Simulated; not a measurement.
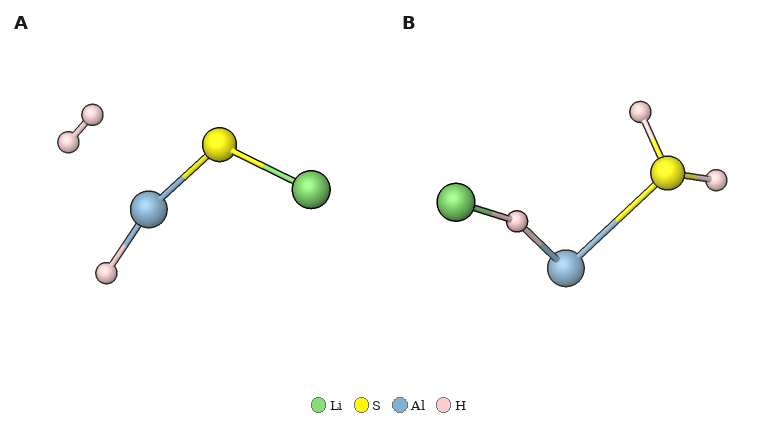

2 stationary structures of one formula. State: charge +1, singlet. Geometries: PBE0-D4/def2-TZVP. Electronic energies: RHF-CCSD(T) (frozen core)/def2-TZVPP, without zero-point energy. No frequency run is at hand to confirm each as a minimum.

Which structure is the most stable?

A is lowest; B lies 1.073 eV above it (C1).

Two timed runs behind this (CCSD(T)/def2-TZVPP; inputs of 6 atoms) took 7 s of wall time each, on 2 threads of Arm Neoverse V2. The hosts were shared, so the times are rough. The program was a development build.
